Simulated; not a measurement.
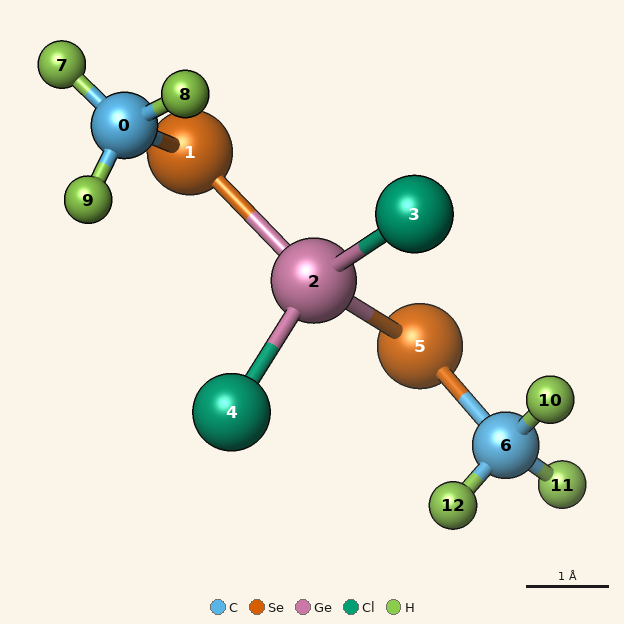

Starting geometry of the run. Atoms are numbered from 0, in the order of the input.

Input:

```yaml
crystal:
  periodic: [false, false, false]
  atoms:
    - {symbol: C, position_ang: [-2.730529, 1.438914, -0.724031]}
    - {symbol: Se, position_ang: [-1.378730, 1.952653, 0.594012]}
    - {symbol: Ge, position_ang: [0.045122, 0.170877, 0.165973]}
    - {symbol: Cl, position_ang: [-0.987788, -1.711016, 0.424331]}
    - {symbol: Cl, position_ang: [0.590123, 0.115756, -1.925723]}
    - {symbol: Se, position_ang: [1.939181, 0.255533, 1.504136]}
    - {symbol: C, position_ang: [2.751082, -1.375578, 0.790831]}
    - {symbol: H, position_ang: [-3.507360, 2.198740, -0.657338]}
    - {symbol: H, position_ang: [-3.141375, 0.463586, -0.473978]}
    - {symbol: H, position_ang: [-2.295746, 1.437392, -1.720795]}
    - {symbol: H, position_ang: [2.102396, -2.227338, 0.981285]}
    - {symbol: H, position_ang: [3.689930, -1.494246, 1.329102]}
    - {symbol: H, position_ang: [2.944095, -1.259872, -0.273106]}
basis:
  gaussian: {orbitals: def2-SVP}
hamiltonian: {xc: {name: BLYP}, dispersion: d3bj}
md: {timestep: 2 fs, n_steps: 20, ensemble: nvt_nose_hoover, temperature: 1500, initial_velocities: maxwell_boltzmann, seed: 720}
```

It was started with:

```sh
dft run in.yaml --threads 4 --pin off --events-out ev --progress --plain --max-ram 66560MiB --backend cuda --devices 0, --max-vram 37GiB
```

What the program printed (its end):

```
mean field -214406.57632849 eV, -7879.2963500747 hartree, gradient 8.8e-6 eV, S^2 0.000000; 2 other end points of the search recorded, 0 dependent functions left out
the calculation of the forces begins
reference -214406.57674145 eV, -7879.2963652507 hartree; 76, 76 occupied and 114, 114 virtual orbitals, 2097 factors
md step    20: t =    40.00 fs  T =   802.6 K  F+E_penalty+E_count = -214407.68892107 eV  E_kin = 1.141146 eV  conserved = -214406.60622657 eV  (45 SCF iters, 5 dispersion substeps)
Total energy: -214407.68933403 eV, -7879.3372522739 hartree
Atom 0 at    -2.950448     1.399793    -0.640383 Å, force    -1.673230     0.935952    -0.977725 eV/Å
Atom 1 at    -1.413045     1.887962     0.540217 Å, force    -0.363539     0.119142    -0.172218 eV/Å
Atom 2 at     0.038629     0.084697     0.052992 Å, force     0.530681     0.954321     0.897522 eV/Å
Atom 3 at    -1.162859    -1.734104     0.780521 Å, force     0.600071     0.367923    -0.799053 eV/Å
Atom 4 at     0.879961     0.482098    -2.055248 Å, force    -0.534695    -0.756752     0.701063 eV/Å
Atom 5 at     2.051984     0.292621     1.557328 Å, force    -1.046262    -1.042384    -1.293132 eV/Å
Atom 6 at     2.363569    -1.589963     0.716185 Å, force     2.527995     0.942605     1.535163 eV/Å
Atom 7 at    -3.837112     2.049260    -0.254757 Å, force     1.254865    -0.574579    -0.480613 eV/Å
Atom 8 at    -3.340357     0.340863    -0.447009 Å, force     0.864103     0.823696    -0.566611 eV/Å
Atom 9 at    -2.768000     1.733445    -1.780920 Å, force    -0.249085    -1.077281     2.209885 eV/Å
Atom 10 at     1.866726    -2.308439     1.332514 Å, force    -0.287004    -0.805587     0.977336 eV/Å
Atom 11 at     3.500834    -1.733790     0.666866 Å, force    -1.341770     0.019749    -0.070014 eV/Å
Atom 12 at     1.890377    -1.641990    -0.222386 Å, force    -0.282131     0.093196    -1.961601 eV/Å
Dipole moment:    -0.143238    -0.074491    -0.043988 e Å
```

The run converged.

The run behind this (13 atoms in its input) took 22 s on one NVIDIA H100 GPU, with 4 threads of AMD EPYC 7R13. The host and GPU were shared, so the time is rough. The program was a development build.
